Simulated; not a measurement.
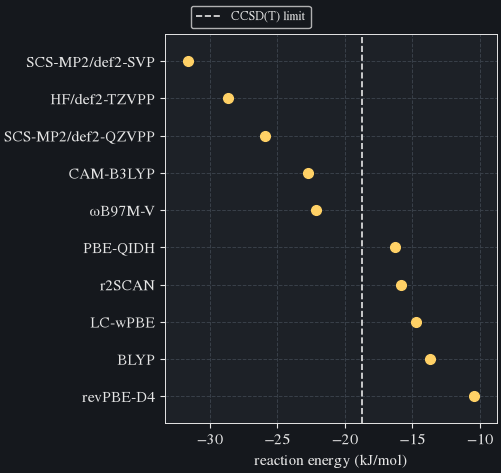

Electronic reaction energy of SiSbH₄Cl ([SiH3][SbH][Cl]) + SiN₂H₆ (NN[SiH3]) → Si₂N₂H₈ (NN([SiH3])[SiH3]) + SbH₂Cl ([Cl][SbH2]) (SMILES in brackets) at several levels (functionals in def2-TZVPP unless a basis is named), isolated molecules at PBE0-D4 triple-zeta geometries, minima by their frequencies, no zero-point or thermal terms. The line is frozen-core CCSD(T) at the basis limit (MP2 extrapolated from triple and quadruple zeta, plus CCSD(T) less MP2 in a smaller set). PBE-QIDH holds a correlation term that converges slowly with the basis, so part of the distance to the limit is basis error. No dispersion term is added to CAM-B3LYP, PBE-QIDH, r2SCAN, LC-wPBE and BLYP. The distance of SCS-MP2/def2-SVP and SCS-MP2/def2-QZVPP to the limit includes basis error. Core potentials past Kr. The limit lies 7.5 kJ/mol from CCSD(T)/def2-TZVPP, so the line itself is uncertain by a part of that.

**Which level comes closest to the line (CCSD(T) limit), and which misses most?**

Closest PBE-QIDH (−16.3 kJ/mol), against −18.7 kJ/mol; farthest SCS-MP2/def2-SVP (−31.6 kJ/mol).

**What do zero-point energy and temperature add?**

Zero-point change −6.9 kJ/mol; at 298.15 K and 1 bar the CCSD(T) limit plus thermal terms gives an enthalpy of reaction of −27.7 and a free energy of −21.4 kJ/mol (harmonic PBE0-D4 modes, ideal gas).

Caveats: outer-core shells are correlated without core-valence functions, which makes the correlated values less sure; spin-orbit coupling is left out, and with Sb it can shift these values.
